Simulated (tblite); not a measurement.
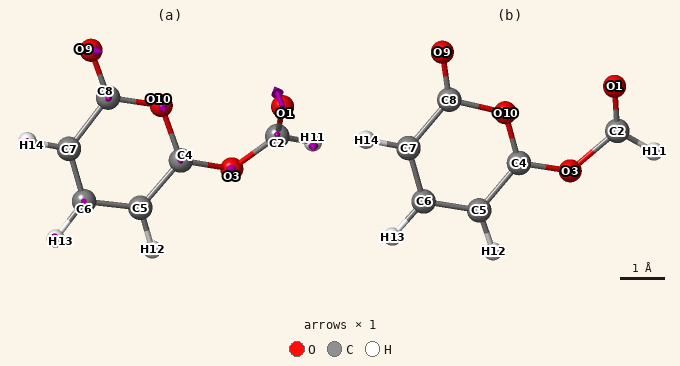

The structure of C6H4O4 (charge +1, multiplicity 2) before (left) and after (right) a relaxation, at one scale. The purple arrows give the displacements, at their true length.

A ball-and-stick model, seen at a tilt.

All numbers below come from GFN2-xTB geometry optimisation, gas phase (tblite). 

Q: Summarise the run.

A: O1 moves most after the best rigid fit: 0.69 Å. By element the largest moves are O 0.69 Å, H 0.27 Å, C 0.13 Å. Near-neighbour distances that change, for instance: C4–O10 1.408 → 1.293 Å, O3–C4 1.401 → 1.305 Å, C8–O10 1.358 → 1.435 Å, C2–O3 1.351 → 1.424 Å. Bond angles that change, for instance: C2–O3–C4 114.1° → 124.4°, C7–C8–O9 119.2° → 128.7°, O1–C2–H11 122.6° → 130.4°. Among other motions, torsion angles change about O3–C4 by about 25°. After 56 geometry steps the energy has fallen by 20.2 kcal/mol.

Cost: the GFN2-xTB geometry optimisation behind this (14 atoms in its input) needed 0.25 s (wall time) on one thread of AMD EPYC 9R45, with a peak memory of 0.18 GiB. The host was shared with other jobs, which can slow a run.
